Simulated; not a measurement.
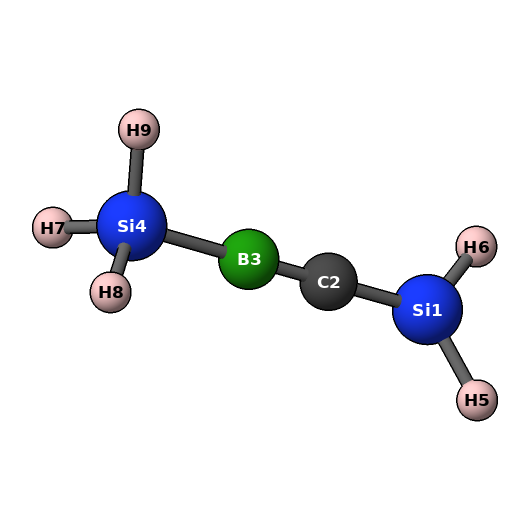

The questions are on Mulliken charges. Computed geometry: PBE0-D4/def2-TZVP optimisation. No frequency run is at hand to confirm it as a minimum. Method: RKS PBE0-D4/def2-TZVP.

Give the Mulliken charges atom by atom.

```csv
atom,value (e)
Si1,0.20
C2,0.00
B3,−0.22
Si4,0.03
H5,0.01
H6,0.01
H7,−0.01
H8,−0.01
H9,−0.01
```

Mulliken values depend strongly on the basis set and can even reverse the polarity of a bond.

Timing: the PBE0-D4/def2-TZVP run behind this (9 atoms in its input) took 16 s (wall time) on 2 threads of Arm Neoverse V2. The host was shared, and the program was a development build.
